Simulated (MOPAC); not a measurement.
# PM6-D3H4 run of AlO (oxoaluminum)

Aim: the adiabatic ionisation energy of AlO (oxoaluminum) at PM6-D3H4, from 2 runs. 

The calculation is run with MOPAC 23.2.5.

7 further runs of the same task are left out: 1 that didn't finish, 6 set aside as unsound or not needed.

### Step 1. The structure to begin with

AlO has 2 atoms, charge 0, and is taken as a doublet. SMILES: `[O]=[Al]`. All atoms were displaced at random from a relaxed shape. The run starts from this shape.

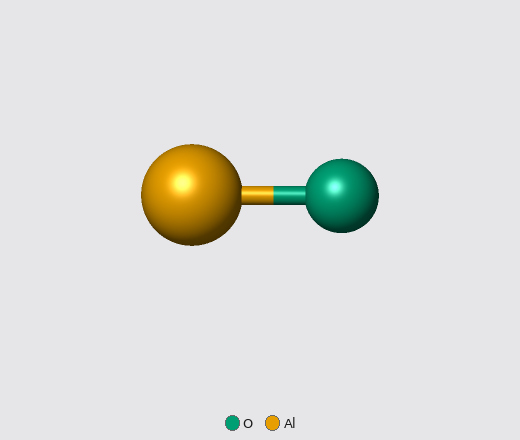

Viewed from a chosen angle; oxygen teal, aluminium amber.

### Step 2. A structure relaxation at PM6-D3H4

input.mop

```
pm6-d3h4 cycles=300 disp bonds charge=0 doublet gradients gnorm=0.01 uhf threads=1 aux(precision=6)
oxoaluminum, PM6-D3H4
[O]=[Al]
O     -0.016201    -0.002549    -0.002863
Al    -0.008719     0.003731     1.573396
```

Launch:

```bash
$ mopac input.mop
```

input.out:

```text
MOPAC v23.2.5
PM6-D3H4 CALCULATION RESULTS
[...]
 *  GNORM      - EXIT WHEN GRADIENT NORM DROPS BELOW 0.010
[...]
           Empirical Formula: O Al  =     2 atoms
      MOLECULAR POINT GROUP   :   C*v
[...]
 CYCLE:     1 TIME:   0.000 TIME LEFT:  2.00D  GRAD.:    79.573 HEAT:  7.569812
[...]
 CYCLE:     5 TIME:   0.000 TIME LEFT:  2.00D  GRAD.:     0.006 HEAT:  6.350831
[...]
     SCF FIELD WAS ACHIEVED
[...]
                              SUM =          6.35083 KCAL/MOL = FINAL HEAT OF FORMATION
          TOTAL ENERGY            =       -340.94358 EV
          ELECTRONIC ENERGY       =       -467.24222 EV
          CORE-CORE REPULSION     =        126.29864 EV
          COSMO AREA              =         78.39 SQUARE ANGSTROMS
          COSMO VOLUME            =         64.17 CUBIC ANGSTROMS
          GRADIENT NORM           =          0.00595          =       0.00421 PER ATOM
          IONIZATION POTENTIAL    =          9.833659 EV
          ALPHA SOMO LUMO (EV)    =         -9.834  1.435
          BETA  SOMO LUMO (EV)    =        -11.040 -1.933
          NO. OF ALPHA ELECTRONS  =          5
          NO. OF BETA  ELECTRONS  =          4
          MOLECULAR WEIGHT        =         42.9809         POINT GROUP:  C*v
[...]
                             CARTESIAN COORDINATES
   1    O       -0.016139851    -0.002483899     0.018175639
   2   Al       -0.008780149     0.003665899     1.552357361
           Empirical Formula: O Al  =     2 atoms
      MOLECULAR POINT GROUP   :   C*v
[...]
              NET ATOMIC CHARGES AND DIPOLE CONTRIBUTIONS
  ATOM NO.   TYPE          CHARGE      No. of ELECS.   s-Pop       p-Pop       d-Pop
    1          O          -0.528951        6.5290     1.87043     4.65852
    2         Al           0.528951        2.4710     1.21318     1.22513     0.03274
 DIPOLE           X         Y         Z       TOTAL
 POINT-CHG.     0.019     0.016     3.898     3.898
 HYBRID         0.000     0.000     0.071     0.071
 SUM            0.019     0.016     3.969     3.969
[...]
                    (S**2)  =    0.768819
[...]
 * JOB ENDED NORMALLY *
[...]
```

Run time: 0.04 s. Hardware: 1 thread of AMD EPYC 9R45 (Zen 5), shared host.

Steps, from the record of the run:

| step | energy from the first frame kept (eV) | largest force (eV/Å) |
| --- | --- | --- |
| 0 | 0.0000 | 2.4400 |
| 1 | -0.0258 | 1.9026 |
| 2 | -0.0527 | 0.1615 |
| 3 | -0.0529 | 0.0053 |
| 4 | -0.0529 | 0.0002 |

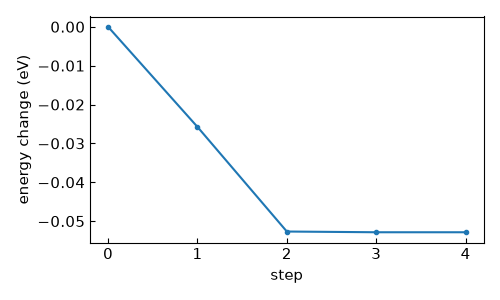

Energy along the run.

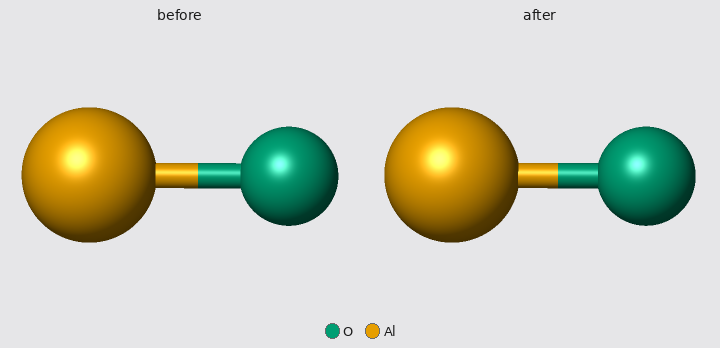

Before and after, at one scale.

After the run. Bond lengths: O1–Al2 1.534 Å.

### Step 3. The singlet cation: a geometry optimisation at PM6-D3H4

mol.mop

```
GNORM=0.05 CYCLES=300 DISP CHARGE=1 PM6-D3H4 AUX(PRECISION=6) T=10M THREADS=1


O     -0.016140 +1    -0.002484 +1     0.018176 +1
Al    -0.008780 +1     0.003666 +1     1.552357 +1
```

Launch:

```bash
$ mopac mol.mop
```

mol.out:

```text
MOPAC v23.2.5
PM6-D3H4 CALCULATION RESULTS
[...]
 *  GNORM      - EXIT WHEN GRADIENT NORM DROPS BELOW 0.050
[...]
           Empirical Formula: O Al  =     2 atoms
      MOLECULAR POINT GROUP   :   C*v
[...]
 CYCLE:     1 TIME:   0.008 TIME LEFT: 10.00M  GRAD.:   110.136 HEAT:  229.7803
[...]
 CYCLE:     5 TIME:   0.000 TIME LEFT: 10.00M  GRAD.:     0.029 HEAT:  227.6870
[...]
     SCF FIELD WAS ACHIEVED
[...]
                              SUM =        227.68702 KCAL/MOL = FINAL HEAT OF FORMATION
          TOTAL ENERGY            =       -331.34553 EV
          ELECTRONIC ENERGY       =       -461.64538 EV
          CORE-CORE REPULSION     =        130.29984 EV
          COSMO AREA              =         77.88 SQUARE ANGSTROMS
          COSMO VOLUME            =         63.67 CUBIC ANGSTROMS
          GRADIENT NORM           =          0.02894          =       0.02046 PER ATOM
          IONIZATION POTENTIAL    =         17.658689 EV
          HOMO LUMO ENERGIES (EV) =        -17.659 -9.309
          NO. OF FILLED LEVELS    =          4
          MOLECULAR WEIGHT        =         42.9809         POINT GROUP:  C*v
[...]
                             CARTESIAN COORDINATES
   1    O       -0.016052059    -0.002396076     0.044112842
   2   Al       -0.008867941     0.003578076     1.526420158
           Empirical Formula: O Al  =     2 atoms
      MOLECULAR POINT GROUP   :   C*v
[...]
              NET ATOMIC CHARGES AND DIPOLE CONTRIBUTIONS
  ATOM NO.   TYPE          CHARGE      No. of ELECS.   s-Pop       p-Pop       d-Pop
    1          O          -0.360148        6.3601     1.84148     4.51867
    2         Al           1.360148        1.6399     0.77283     0.82324     0.04378
 DIPOLE           X         Y         Z       TOTAL
 POINT-CHG.     0.025     0.021     5.215     5.215
 HYBRID         0.011     0.009     2.221     2.221
 SUM            0.036     0.030     7.436     7.436
[...]
 * JOB ENDED NORMALLY *
[...]
```

It took 0.04 s on 1 thread of AMD EPYC 9R45 (Zen 5), shared host.

Steps, from the record of the run:

| step | energy from the first frame kept (eV) | largest force (eV/Å) |
| --- | --- | --- |
| 0 | 0.0000 | 3.3771 |
| 1 | -0.0775 | 1.3700 |
| 2 | -0.0907 | 0.1275 |
| 3 | -0.0908 | 0.0136 |
| 4 | -0.0908 | 0.0009 |

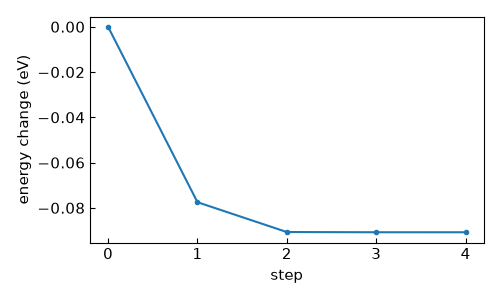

Energy along the run.

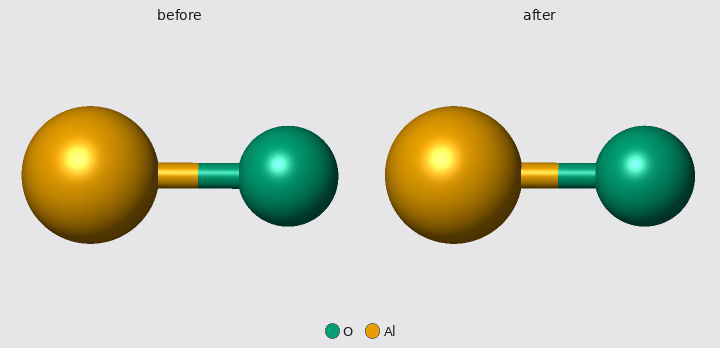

Before and after, at one scale.

After the run. Bond lengths: O1–Al2 1.482 Å.

### Step 4. Summary of results

At PM6-D3H4:

```
                                                               quantity           value
                               run 1, PM6-D3H4: total energy at the end    -12.52945 Eh
                                         run 1, PM6-D3H4: dipole moment          3.97 D
                            run 1, PM6-D3H4: HOMO energy (over α and β)        -9.83 eV
                            run 1, PM6-D3H4: LUMO energy (over α and β)        -1.93 eV
                                           run 1, PM6-D3H4: bond length         1.534 Å
                                     run 1, PM6-D3H4: heat of formation    6.4 kcal/mol
                                                  run 1, PM6-D3H4: ⟨S²⟩           0.769
                                singlet cation: total energy at the end    -12.17672 Eh
                                            singlet cation: HOMO energy       -17.66 eV
                                            singlet cation: LUMO energy        -9.31 eV
                                          singlet cation: HOMO–LUMO gap         8.35 eV
                                            singlet cation: bond length         1.482 Å
                                      singlet cation: heat of formation  227.7 kcal/mol
adiabatic ionisation energy (to the singlet cation, no zero-point term)        9.598 eV
```

What this shows: The adiabatic ionisation energy (to the singlet cation, no zero-point term) is 9.60 eV (221 kcal/mol). The optimisation (run 1, PM6-D3H4) took 4 steps and changed the energy by -0.053 eV. The optimisation (singlet cation) took 4 steps and changed the energy by -0.091 eV.
